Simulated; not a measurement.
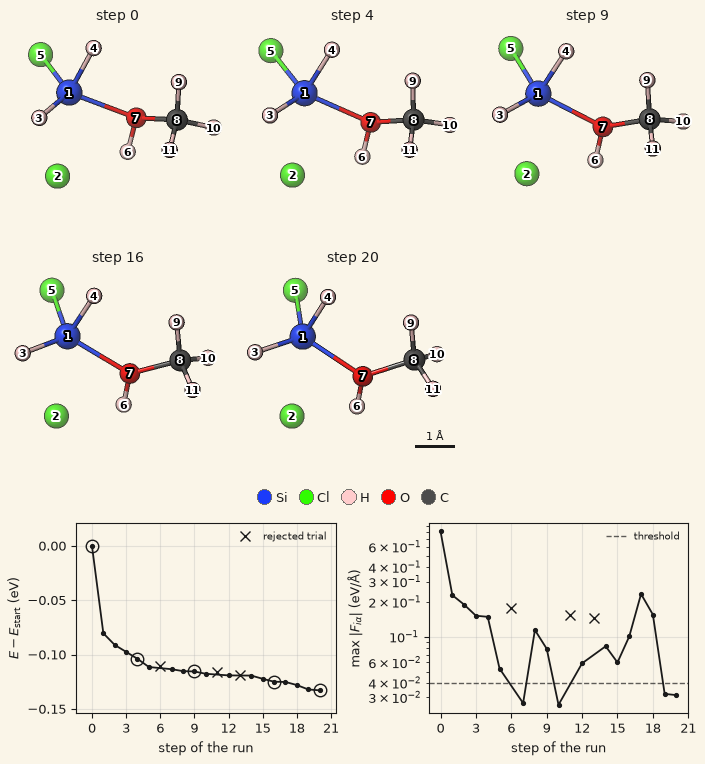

Frames of a constrained relaxation of CH$_{6}$Cl$_{2}$OSi, marked on the history of the run. A ball-and-stick model, seen at a tilt.

The reaction that was planned forms Si1–O7, Cl2–H6 and breaks Si1–Cl2, H6–O7 (atoms numbered from 1 in input order).

Computed with RKS PBE0-D4/def2-SVP. Settings: held fixed: the distance between atoms 1 (Si) and 7 (O), the distance between atoms 2 (Cl) and 6 (H), the distance between atoms 1 (Si) and 2 (Cl), the distance between atoms 6 (H) and 7 (O), counting from 1; force threshold 0.04 eV/Å; at most 150 steps.

> What happens along the run?

After 17 accepted moves (20 points after the start) the energy has fallen by 0.133 eV. The largest force component left free by the constraints goes from 0.81 to 0.031 eV/Å. The line search rejected the trial steps at points 6, 11, 13 of the run, counted from 0. The forces were under the threshold at step 7 (counted from 0), but the run went on from there. O7 moves most after the best rigid fit: 0.76 Å. Largest moves by element: O 0.76 Å, H 0.75 Å, Cl 0.54 Å, C 0.10 Å, Si 0.07 Å. Near-neighbour distances that change, for instance: Si1–Cl5 2.003 → 2.070 Å, Si1–H3 1.449 → 1.482 Å, Si1–H4 1.482 → 1.505 Å, O7–C8 1.414 → 1.427 Å. Bond angles that change, for instance: Cl5–Si1–O7 111.7° → 120.0°, H3–Si1–Cl5 126.3° → 118.9°, H6–O7–C8 115.4° → 120.1°. From step 0 to 4: Cl5 moves most (0.16 Å), energy −0.104 eV. From step 4 to 9: O and H atoms move most (0.21 Å), energy −0.012 eV. From step 9 to 16: Cl5 moves most (0.29 Å), energy −0.009 eV. From step 16 to 20: Cl and H atoms move most (0.22 Å), energy −0.008 eV.

Cost: the PBE0-D4/def2-SVP run behind this (11 atoms in its input) took 23 s of wall time on 8 threads of Arm Neoverse V2. The command was `dft run in.yaml --threads 8 --pin off --events-out ev --progress --plain --max-ram 19148MiB`. The host was shared, and the program was a development build.
